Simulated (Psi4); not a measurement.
# Excited-state calculation, with input and output: SnH4 (part 1 of 3)

- system: SnH4
- method: CIS/def2-TZVPP, RHF, core potentials def2 (Psi4 1.11)

The atoms were displaced at random from an optimised geometry.

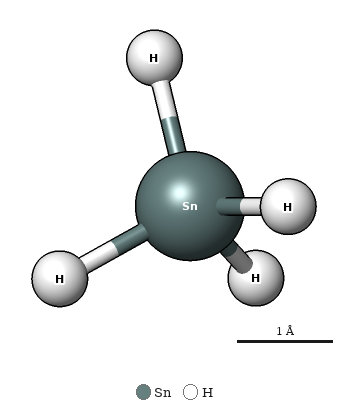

*The structure (ball-and-stick view, seen at a tilt). Sticks mark near contacts.*

Bond lengths as drawn: H–Sn 1.61 to 1.68 Å.

## Input file (job.inp)
```
memory 1600 mb

molecule mol {
  0 1
  Sn    -0.021428     0.025559     0.007372
  H      0.005444    -0.012107     1.661371
  H      1.547244     0.002178    -0.585764
  H     -0.780295     1.338970    -0.517690
  H     -0.785417    -1.308529    -0.526543
  symmetry c1
  no_reorient
  no_com
}

set globals {
  basis def2-TZVPP
  tdscf_states 5
  tdscf_tda true
}

result, w = energy("td-scf", return_wfn=True)
print_variables()
```

Run on 1 thread of Intel Xeon (Granite Rapids), 64 GiB of memory available, shared host.

Run as:
```bash
psi4 -i job.inp -o job.out -n 1
```

## What the program printed
```
Psi4 1.11 release

   => Loading Basis Set <=

    Name: DEF2-TZVPP
    Role: ORBITAL
    Keyword: BASIS

    !!!  WARNING: ECP capability is in beta. Please check occupations closely.  !!!

         ---------------------------------------------------------
                                   SCF
                              RHF Reference
                        1 Threads,   1525 MiB Core
         ---------------------------------------------------------

  ==> Geometry <==

    Molecular point group: c1
    Full point group: C1

    Geometry (in Angstrom), charge = 0, multiplicity = 1:

       Center              X                  Y                   Z               Mass
    ------------   -----------------  -----------------  -----------------  -----------------
         SN          -0.021428000000     0.025559000000     0.007372000000   119.902201630000
         H            0.005444000000    -0.012107000000     1.661371000000     1.007825032230
         H            1.547244000000     0.002178000000    -0.585764000000     1.007825032230
         H           -0.780295000000     1.338970000000    -0.517690000000     1.007825032230
         H           -0.785417000000    -1.308529000000    -0.526543000000     1.007825032230

  Running in c1 symmetry.

  Rotational constants: A =      2.34553  B =      2.29335  C =      2.26046 [cm^-1]
  Rotational constants: A =  70317.23396  B =  68752.91004  C =  67766.86825 [MHz]
  Nuclear repulsion =   29.568162076895469

  Charge       = 0
  Multiplicity = 1
  Electrons    = 26
  Nalpha       = 13
  Nbeta        = 13

  ==> Algorithm <==

  SCF Algorithm Type is DF.
  DIIS enabled.
  MOM disabled.
  Fractional occupation disabled.
  Guess Type is SAD.
  Energy threshold   = 1.00e-06
  Density threshold  = 1.00e-06
  Integral threshold = 1.00e-12

  ==> Primary Basis <==

  Basis Set: DEF2-TZVPP
    Blend: DEF2-TZVPP
    Number of shells: 40
    Number of basis functions: 106
    Number of Cartesian functions: 119
    Spherical Harmonics?: true
    Max angular momentum: 3

  Core potential: DEF2-TZVPP
    Number of shells: 4
    Number of ECP primitives: 18
    Number of ECP core electrons: 28
    Max angular momentum: 3

   => Loading Basis Set <=

    Name: (DEF2-TZVPP AUX)
    Role: JKFIT
    Keyword: DF_BASIS_SCF

  ==> Integral Setup <==

  DFHelper Memory: AOs need 0.028 GiB; user supplied 1.118 GiB.
  SCF_SUBTYPE=INCORE selected. In-core MEM_DF algorithm will be used.
  Using in-core AOs.

  ==> MemDFJK: Density-Fitted J/K Matrices <==

    J tasked:                   Yes
    K tasked:                   Yes
    wK tasked:                   No
    Memory [MiB]:              1144
    Algorithm:                 Core
    Schwarz Cutoff:           1E-12
    Mask sparsity (%):       0.0000
    Fitting Condition:        1E-10

   => Auxiliary Basis Set <=

  Basis Set: (DEF2-TZVPP AUX)
    Blend: DEF2-UNIVERSAL-JKFIT
    Number of shells: 70
    Number of basis functions: 290
    Number of Cartesian functions: 389
    Spherical Harmonics?: true
    Max angular momentum: 5

  Minimum eigenvalue in the overlap matrix is 3.3669930091E-03.
  Reciprocal condition number of the overlap matrix is 6.7836874033E-04.
    Using symmetric orthogonalization.

  ==> Pre-Iterations <==

  SCF Guess: Superposition of Atomic Densities via on-the-fly atomic UHF (no occupation information).

 WARNING: Atomic UHF is not converging! Try casting from a smaller basis or call Rob at CCMST.
   -------------------------
    Irrep   Nso     Nmo
   -------------------------
     A        106     106
   -------------------------
    Total     106     106
   -------------------------

  ==> Iterations <==

                           Total Energy        Delta E     RMS |[F,P]|

   @DF-RHF iter SAD:  -214.07270340235283   -2.14073e+02   0.00000e+00
   @DF-RHF iter   1:  -215.58970692171499   -1.51700e+00   3.38751e-03 ADIIS/DIIS
   @DF-RHF iter   2:  -215.62942980781389   -3.97229e-02   1.77278e-03 ADIIS/DIIS
   @DF-RHF iter   3:  -215.63784512590212   -8.41532e-03   9.35533e-05 DIIS
   @DF-RHF iter   4:  -215.63793226740253   -8.71415e-05   2.29690e-05 DIIS
   @DF-RHF iter   5:  -215.63793872747982   -6.46008e-06   3.24034e-06 DIIS
   @DF-RHF iter   6:  -215.63793892821059   -2.00731e-07   7.26710e-07 DIIS
  Energy and wave function converged.

  ==> Post-Iterations <==

    Orbital Energies [Eh]
    ---------------------

    Doubly Occupied:

       1A     -5.851935     2A     -4.041182     3A     -4.041096
       4A     -4.040876     5A     -1.313139     6A     -1.312388
       7A     -1.311515     8A     -1.304059     9A     -1.303946
      10A     -0.693668    11A     -0.458620    12A     -0.451613
      13A     -0.448259

    Virtual:

      14A      0.106244    15A      0.107172    16A      0.108464
      17A      0.166757    18A      0.201129    19A      0.202715
      20A      0.205135    21A      0.278224    22A      0.278401
      23A      0.334117    24A      0.390511    25A      0.391446
      26A      0.392181    27A      0.523268    28A      0.584527
      29A      0.586589    30A      0.591908    31A      0.733627
      32A      0.736933    33A      0.737280    34A      0.835775
      35A      0.838434    36A      0.841171    37A      0.975630
      38A      0.977682    39A      0.979711    40A      1.100156
      41A      1.102642    42A      1.161593    43A      1.202128
      44A      1.204110    45A      1.207086    46A      1.298341
      47A      1.308345    48A      1.313936    49A      1.332697
      50A      1.337938    51A      1.344330    52A      1.447069
      53A      1.450315    54A      1.538219    55A      1.980839
      56A      2.009916    57A      2.027168    58A      2.488491
      59A      2.645651    60A      2.649726    61A      2.652123
      62A      2.654672    63A      2.658759    64A      2.663983
      65A      2.824556    66A      2.987300    67A      2.997076
      68A      3.000808    69A      3.459074    70A      3.462548
      71A      3.473673    72A      3.475178    73A      3.477982
      74A      3.603738    75A      3.609774    76A      3.613418
      77A      3.751955    78A      3.759669    79A      3.763951
      80A      3.797403    81A      3.800418    82A      3.823024
      83A      3.833679    84A      3.837954    85A      3.987892
      86A      4.120527    87A      4.127930    88A      4.129701
      89A      4.135449    90A      4.143805    91A      4.150308
      92A      4.325273    93A      4.333061    94A      4.354466
      95A      4.413915    96A      4.422629    97A      4.432918
      98A      4.945332    99A      4.992575   100A      5.032086
     101A      5.109526   102A     37.415625   103A     37.824855
     104A     37.852963   105A     37.888378   106A    114.246302

    Final Occupation by Irrep:
              A
    DOCC [    13 ]
    NA   [    13 ]
    NB   [    13 ]

  @DF-RHF Final Energy:  -215.63793892821059

   => Energetics <=

    Nuclear Repulsion Energy =             29.5681620768954687
    One-Electron Energy =                -437.2676100406902151
    Two-Electron Energy =                 192.0615090355841517
    Total Energy =                       -215.6379389282105876

Computation Completed

Properties will be evaluated at   0.000000,   0.000000,   0.000000 [a0]

Properties computed using the SCF density matrix

 Multipole Moments:

 ------------------------------------------------------------------------------------
     Multipole            Electronic (a.u.)      Nuclear  (a.u.)        Total (a.u.)
 ------------------------------------------------------------------------------------

 L = 1.  Multiply by 2.5417464519 to convert [e a0] to [Debye]
 Dipole X            :          0.8601520           -0.9154589           -0.0553069
 Dipole Y            :         -1.0545370            1.1013513            0.0468143
 Dipole Z            :         -0.3715803            0.3657716           -0.0058087
 Magnitude           :                                                    0.0726923

 ------------------------------------------------------------------------------------

	total time  =          1 seconds =       0.02 minutes

******************************************************************************************
**********                               WARNING                                **********
**********       The names of excited state variables changed between 1.5       **********
**********     and 1.6. For a quick solution, remove the symmetry specifier     **********
**********   from the variable name. For full details, see 'Notes on Psivars'   **********
**********                        in the documentation.                         **********
******************************************************************************************

         ---------------------------------------------------------
                         TDSCF excitation energies
         ---------------------------------------------------------

  ==> Options <==

     Residual threshold  : 1.0000e-04
     Initial guess       : denominators
     Reference           : RHF
     Solver type         : TDA (Davidson)

  ==> Requested Excitations <==

      5 singlet states with A symmetry

  ==> Seeking the lowest 5 singlet states with A symmetry

                         Generalized Davidson Solver

  ==> Options <==

    Max number of iterations        = 60
    Eigenvector tolerance           = 1.0000e-04
    Max number of expansion vectors = 1000

  => Iterations <=
                           Max[D[value]]     Max[|R|]   # vectors
  DavidsonSolver iter   1:   3.71978e-01  5.57455e-02     20
  DavidsonSolver iter   2:   1.00607e-02  1.44415e-02     25
  DavidsonSolver iter   3:   5.49936e-04  6.76953e-03     30
  DavidsonSolver iter   4:   4.66839e-05  2.95147e-03     35
  DavidsonSolver iter   5:   5.13519e-06  5.86001e-04     40
  DavidsonSolver iter   6:   2.58097e-07  1.65523e-04     45
  DavidsonSolver iter   7:   1.36248e-08  4.13462e-05     47      Converged

******************************************************************************************
**********                               WARNING                                **********
**********  Length-gauge rotatory strengths are **NOT** gauge-origin invariant  **********
******************************************************************************************

                                    Excitation Energy         Total Energy        Oscillator Strength             Rotatory Strength
     #   Sym: GS->ES (Trans)        au              eV              au          au (length)    au (velocity)    au (length)    au (velocity)
    ---- -------------------- --------------- --------------- --------------- --------------- --------------- --------------- ---------------
     1        A->A (1 A)       0.34971         9.51623        -215.28822       0.0021          0.0015          0.0002          0.0001
     2        A->A (1 A)       0.35392         9.63076        -215.28401       0.0009          0.0005          0.0008          0.0014
     3        A->A (1 A)       0.35592         9.68509        -215.28202       0.0005          0.0004         -0.0024         -0.0027
     4        A->A (1 A)       0.36269         9.86941        -215.27524       0.0013          0.0007          0.0051          0.0042
     5        A->A (1 A)       0.36501         9.93248        -215.27293       0.0021          0.0008         -0.0034         -0.0029

Contributing excitations
Only contributions with abs(coeff) > 1.00e-01 will be printed:

Excited State    1 (1 A):   0.34971 au   130.29 nm f = 0.0021
  Sums of squares: Xssq =  1.000000e+00
     12a  ->  14a    -0.471435 (22.225%)
     12a  ->  15a     0.390258 (15.230%)
     12a  ->  18a     0.252876 ( 6.395%)
     13a  ->  14a     0.419573 (17.604%)
     13a  ->  15a     0.490670 (24.076%)
     13a  ->  16a     0.119949 ( 1.439%)
     13a  ->  19a    -0.266771 ( 7.117%)
     13a  ->  22a    -0.122193 ( 1.493%)

Excited State    2 (1 A):   0.35392 au   128.74 nm f = 0.0009
  Sums of squares: Xssq =  1.000000e+00
     11a  ->  14a    -0.444943 (19.797%)
     11a  ->  15a     0.306917 ( 9.420%)
     11a  ->  18a     0.228466 ( 5.220%)
     13a  ->  15a    -0.102384 ( 1.048%)
     13a  ->  16a     0.703293 (49.462%)
     13a  ->  20a     0.296334 ( 8.781%)
     13a  ->  21a    -0.105687 ( 1.117%)
     13a  ->  26a    -0.101683 ( 1.034%)

Excited State    3 (1 A):   0.35592 au   128.02 nm f = 0.0005
  Sums of squares: Xssq =  1.000000e+00
     11a  ->  14a     0.350126 (12.259%)
     11a  ->  15a     0.443886 (19.704%)
     11a  ->  19a    -0.241441 ( 5.829%)
     11a  ->  22a     0.111952 ( 1.253%)
     12a  ->  15a     0.145036 ( 2.104%)
     12a  ->  16a    -0.665740 (44.321%)
     12a  ->  20a    -0.289488 ( 8.380%)
     12a  ->  21a    -0.108563 ( 1.179%)

Excited State    4 (1 A):   0.36269 au   125.62 nm f = 0.0013
  Sums of squares: Xssq =  1.000000e+00
     11a  ->  14a    -0.403608 (16.290%)
     11a  ->  15a    -0.222513 ( 4.951%)
     11a  ->  19a     0.166467 ( 2.771%)
     12a  ->  14a    -0.499015 (24.902%)
     12a  ->  15a     0.274383 ( 7.529%)
     12a  ->  16a    -0.283128 ( 8.016%)
     12a  ->  18a     0.152887 ( 2.337%)
     13a  ->  14a    -0.313792 ( 9.847%)
     13a  ->  15a    -0.348237 (12.127%)
     13a  ->  16a    -0.199664 ( 3.987%)
     13a  ->  19a     0.148092 ( 2.193%)

Excited State    5 (1 A):   0.36501 au   124.83 nm f = 0.0021
  Sums of squares: Xssq =  1.000000e+00
     11a  ->  14a    -0.347075 (12.046%)
     11a  ->  15a     0.543343 (29.522%)
     11a  ->  16a     0.203638 ( 4.147%)
     11a  ->  18a     0.236670 ( 5.601%)
     12a  ->  14a    -0.177313 ( 3.144%)
     12a  ->  15a    -0.366696 (13.447%)
     12a  ->  19a     0.111590 ( 1.245%)
     13a  ->  14a     0.232247 ( 5.394%)
     13a  ->  16a    -0.437201 (19.114%)
     13a  ->  20a    -0.138515 ( 1.919%)
```

Cost: the Psi4 run behind this (5 atoms in its input) took 2.5 s (wall time) on one thread of Intel Xeon 6975P-C (Granite Rapids). The machine was shared with other jobs.
